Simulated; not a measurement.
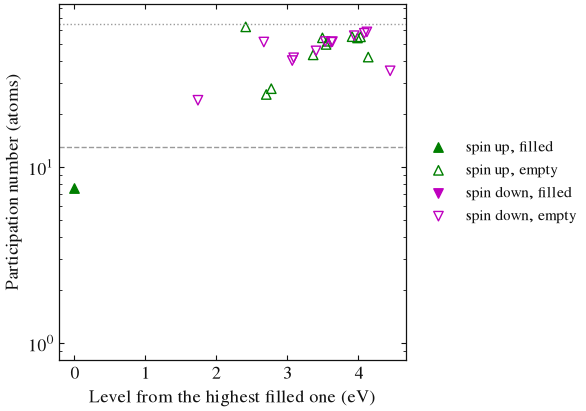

Levels near the gap of a 65-atom cell against the number of atoms over which each spreads (dotted: all atoms; dashed: a fifth of them). Host LiF.

Calculation on F32Li33 (defect cell), 65 atoms in the cell.

Method: DFT, r2SCAN, PAW, plane waves, one k point, (0.25, 0.25, 0.25).

### Which of these levels are localised (under the dashed line)?

1 of the 24 levels shown spreads over less than a fifth of the cell: 0.00 eV (spin up, filled, over about 8 atoms, mostly Li).

### How far apart are the highest filled and the lowest empty level?

The lowest empty level lies 1.74 eV above the highest filled one.

### What is the spin state?

The cell's moment is 1.0 μB.

One k point in a finite cell, so levels carry errors of tenths of an eV.

The r2SCAN single point behind this (65 atoms in its input) needed 28 s on 8 threads of Intel Xeon Platinum 8488C. The host was shared with other jobs. The program was a development build.
